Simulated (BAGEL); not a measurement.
**HF/6-31G(d) (density fitting with qzvpp-jkfit, spherical functions) run of Li4H4 ((LiH)4 cube)**

Aim: the vertical singlet–triplet gap of Li4H4 ((LiH)4 cube) at HF/6-31G* (density fitting with qzvpp-jkfit, spherical functions), from 2 runs. 

Program for the calculation: BAGEL 1.2.2.

1 further run of the same task is left out (it didn't finish).

**1. The molecule**

Li4H4: 8 atoms, total charge 0, spin state singlet. The shape comes from GFN1-xTB, which is rough for such elements, and wasn't checked as a minimum.

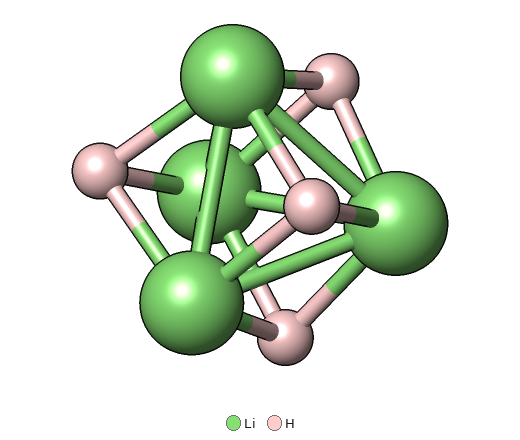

The structure, seen from a chosen angle (lithium green, hydrogen pink).

**2. A single-point energy at HF/6-31G(d) (density fitting with qzvpp-jkfit, spherical functions)**

The input, input.json:

```json
{ "bagel" : [

{
  "title" : "molecule",
  "basis" : "6-31gs.json",
  "df_basis" : "qzvpp-jkfit",
  "angstrom" : true,
  "geometry" : [
    { "atom" : "Li", "xyz" : [    1.293290,    0.325620,    0.645200 ] },
    { "atom" : "H", "xyz" : [    0.541010,    1.489960,   -0.553290 ] },
    { "atom" : "Li", "xyz" : [   -0.996260,    1.046320,    0.327570 ] },
    { "atom" : "H", "xyz" : [   -0.198880,    0.067650,    1.662670 ] },
    { "atom" : "Li", "xyz" : [   -0.485230,   -1.311870,    0.491600 ] },
    { "atom" : "H", "xyz" : [    1.125480,   -1.185740,   -0.374880 ] },
    { "atom" : "Li", "xyz" : [    0.180880,   -0.063960,   -1.470610 ] },
    { "atom" : "H", "xyz" : [   -1.460300,   -0.367970,   -0.728270 ] }
  ]
},
{
  "title" : "hf"
},
{
  "title" : "print",
  "file" : "orbitals.molden",
  "orbitals" : true
}

]}
```

The basis set 6-31G* is read from a file made from the Basis Set Exchange's data (not shown).

Started as:

```sh
$ BAGEL_NUM_THREADS=1 BAGEL input.json > input.out
```

Output:

```text
* using 1 threads per process

  ===============================================================
  ===============================================================

  *** Geometry ***

  { "atom" : "Li", "xyz" : [      2.443964,      0.615333,      1.219251 ] },
  { "atom" : "H", "xyz" : [      1.022361,      2.815616,     -1.045567 ] },
  { "atom" : "Li", "xyz" : [     -1.882659,      1.977258,      0.619018 ] },
  { "atom" : "H", "xyz" : [     -0.375829,      0.127840,      3.141991 ] },
  { "atom" : "Li", "xyz" : [     -0.916952,     -2.479075,      0.928989 ] },
  { "atom" : "H", "xyz" : [      2.126849,     -2.240724,     -0.708421 ] },
  { "atom" : "Li", "xyz" : [      0.341814,     -0.120867,     -2.779050 ] },
  { "atom" : "H", "xyz" : [     -2.759567,     -0.695363,     -1.376231 ] },

  Number of auxiliary basis functions:      276

  Since a DF basis is specified, we compute 2- and 3-index integrals:
    o Being stored without compression. Storage requirement is 0.009 GB

  Number of basis functions:       64
  Number of electrons      :       16

    * METHOD: MOLECULE                             0.06

  *** RHF ***

  === Nuclear Repulsion ===
    25.3849566948

      * DIIS with orbital gradients will be used.

  === RHF iteration (6-31gs.json) ===
      0        -32.10298835          0.01320358           0.01
      1        -32.13664739          0.00203713           0.01
      2        -32.13771255          0.00044813           0.01
      3        -32.13776890          0.00004377           0.01
      4        -32.13776963          0.00000466           0.01
      5        -32.13776964          0.00000039           0.01
      6        -32.13776964          0.00000004           0.01
      7        -32.13776964          0.00000001           0.01
    * SCF iteration converged.

    * Permanent dipole moment:
           (    0.016622,     0.009291,     0.014133) a.u.

    * METHOD: HF                                   0.09

    * METHOD: PRINT                                0.01

  ===============================================================
```

Run time: 0.32 s. Hardware: 1 thread of Arm Neoverse V2, shared host.

**3. The triplet**

The input, input.json:

```json
{ "bagel": [

{
  "title": "molecule",
  "basis": "6-31gs.json",
  "df_basis": "qzvpp-jkfit",
  "angstrom": true,
  "geometry": [
    { "atom": "Li", "xyz": [       1.293290,       0.325620,       0.645200 ] },
    { "atom": "H", "xyz": [       0.541010,       1.489960,      -0.553290 ] },
    { "atom": "Li", "xyz": [      -0.996260,       1.046320,       0.327570 ] },
    { "atom": "H", "xyz": [      -0.198880,       0.067650,       1.662670 ] },
    { "atom": "Li", "xyz": [      -0.485230,      -1.311870,       0.491600 ] },
    { "atom": "H", "xyz": [       1.125480,      -1.185740,      -0.374880 ] },
    { "atom": "Li", "xyz": [       0.180880,      -0.063960,      -1.470610 ] },
    { "atom": "H", "xyz": [      -1.460300,      -0.367970,      -0.728270 ] }
  ]
},

{
  "title": "uhf",
  "charge": 0,
  "nopen": 2
},

{
  "title": "print",
  "file": "orbitals.molden",
  "orbitals": true
}

]}
```

The basis set 6-31G* is read from a file made from the Basis Set Exchange's data (not shown).

Started as:

```sh
$ BAGEL_NUM_THREADS=1 BAGEL input.json > input.out
```

Output:

```text
* using 1 threads per process

  ===============================================================
  ===============================================================

  *** Geometry ***

  { "atom" : "Li", "xyz" : [      2.443964,      0.615333,      1.219251 ] },
  { "atom" : "H", "xyz" : [      1.022361,      2.815616,     -1.045567 ] },
  { "atom" : "Li", "xyz" : [     -1.882659,      1.977258,      0.619018 ] },
  { "atom" : "H", "xyz" : [     -0.375829,      0.127840,      3.141991 ] },
  { "atom" : "Li", "xyz" : [     -0.916952,     -2.479075,      0.928989 ] },
  { "atom" : "H", "xyz" : [      2.126849,     -2.240724,     -0.708421 ] },
  { "atom" : "Li", "xyz" : [      0.341814,     -0.120867,     -2.779050 ] },
  { "atom" : "H", "xyz" : [     -2.759567,     -0.695363,     -1.376231 ] },

  Number of auxiliary basis functions:      276

  Since a DF basis is specified, we compute 2- and 3-index integrals:
    o Being stored without compression. Storage requirement is 0.009 GB

  Number of basis functions:       64
  Number of electrons      :       16

    * METHOD: MOLECULE                             0.06

  *** Open-shell HF ***

  === Nuclear Repulsion ===
    25.3849566948

      * DIIS with orbital gradients will be used.

  === UHF iteration (6-31gs.json) ===
      0        -31.87677481          0.02273841           0.01
      1        -31.91906909          0.00511094           0.01
      2        -31.92625112          0.00398931           0.01
      3        -31.93263580          0.00391766           0.01
      4        -31.93435122          0.00389428           0.01
      5        -31.94252287          0.00356618           0.01
      6        -31.95081724          0.00154367           0.01
      7        -31.95055663          0.00208732           0.01
      8        -31.95140037          0.00094783           0.01
      9        -31.95161448          0.00026369           0.01
     10        -31.95164095          0.00015933           0.01
     11        -31.95165795          0.00006521           0.01
     12        -31.95166416          0.00004605           0.01
     13        -31.95166695          0.00003770           0.01
     14        -31.95166986          0.00003275           0.01
     15        -31.95167694          0.00001451           0.01
     16        -31.95167814          0.00000625           0.01
     17        -31.95167829          0.00000162           0.01
     18        -31.95167829          0.00000064           0.01
     19        -31.95167829          0.00000037           0.01
     20        -31.95167829          0.00000012           0.01
     21        -31.95167829          0.00000007           0.01
     22        -31.95167829          0.00000004           0.01
     23        -31.95167829          0.00000002           0.01
     24        -31.95167829          0.00000002           0.01
     25        -31.95167829          0.00000002           0.01
     26        -31.95167829          0.00000001           0.01
     27        -31.95167829          0.00000001           0.01
    * SCF iteration converged.

    * S^2 (UHF) is 2.0019

    * Permanent dipole moment:
           (   -0.267736,    -0.043322,     1.142084) a.u.

    * METHOD: UHF                                  0.42

    * METHOD: PRINT                                0.01

  ===============================================================
```

Run time: 0.64 s. Hardware: 1 thread of Arm Neoverse V2, shared host.

**4. Outcome**

At HF/6-31G* (density fitting with qzvpp-jkfit, spherical functions):

```
                                        quantity         value
                           singlet: total energy  -32.13777 Eh
                          singlet: dipole moment        0.06 D
                            singlet: HOMO energy      -9.46 eV
                            singlet: LUMO energy       1.23 eV
                          singlet: HOMO–LUMO gap      10.69 eV
                           triplet: total energy  -31.95168 Eh
                          triplet: dipole moment        2.98 D
                                   triplet: ⟨S²⟩         2.002
vertical energy of the triplet above the singlet      5.064 eV
```

At this shape the triplet lies 5.06 eV (489 kJ/mol) above the singlet.
